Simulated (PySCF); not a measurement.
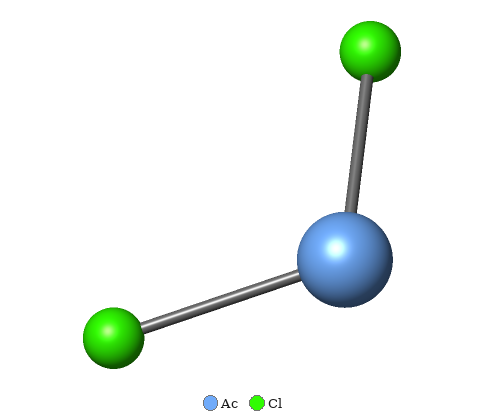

Charge +1, singlet. Harmonic vibrations computed with RKS-based PBE0, Ac Stuttgart RSC 1997 with ECP60, Cl def2-SVP; scalar-relativistic core potentials; density fitting (PySCF 2.14.0) at a stationary point of the same level.

**Is this a minimum or a saddle point?**

A minimum: no imaginary frequency, and the lowest mode lies at 64 cm⁻¹.

**List the wavenumbers.**

3 modes: 64, 357, 362 cm⁻¹.

The search tried a few shapes and spins; others may lie lower.

The PySCF run behind this (3 atoms in its input) needed 36 s (wall time) on 4 threads (processor not recorded).
